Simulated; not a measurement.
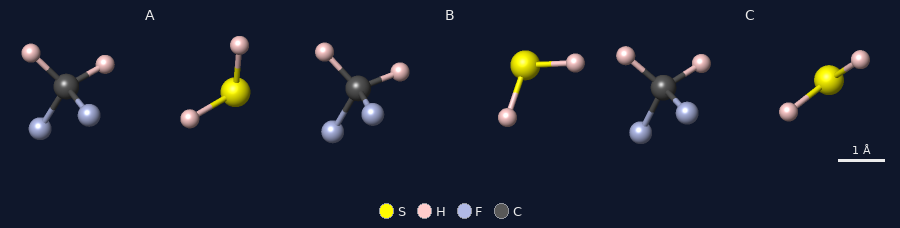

3 geometries from one relaxation of CH$_{4}$F$_{2}$S (coarse preliminary run), in shuffled order. Style: ball-and-stick. Shown at a tilt.

All numbers below come from an electronic-structure code, RKS PBE-D4/def2-SVP. (force threshold 0.03 eV/Å; at most 250 steps)

Q: Put them in the order of the run, from the start to the converged end.

A: B, C, A. They are steps 0, 4, 11, at +3.65 kcal/mol, +0.72 kcal/mol relative to the last. The energy falls by 3.65 kcal/mol in 10 accepted moves (11 points after the start). Largest force component: 1.1 eV/Å at the start, 0.012 eV/Å at the end. The line search rejected the trial step at point 8 of the run, counted from 0. The atom that moves furthest after the best rigid fit is an H atom (0.87 Å). Largest moves by element: H 0.87 Å, S 0.65 Å, F 0.36 Å, C 0.19 Å. Some distances before and after: H–S 1.326 → 1.362 Å, C–F 1.347 → 1.373 Å, C–H 1.098 → 1.114 Å.

Limits of the set-up: the start holds two separate molecules, 2.8 Å apart at their closest, whose relative position is a soft coordinate.

Run time: the run behind this (8 atoms in its input) took 9 s (wall time) on 4 threads of Arm Neoverse V1. The command was `dft run in.yaml --threads 4 --pin off --events-out ev --progress --plain --max-ram 9574MiB`. The host was shared, so the time is rough. The program was a development build.
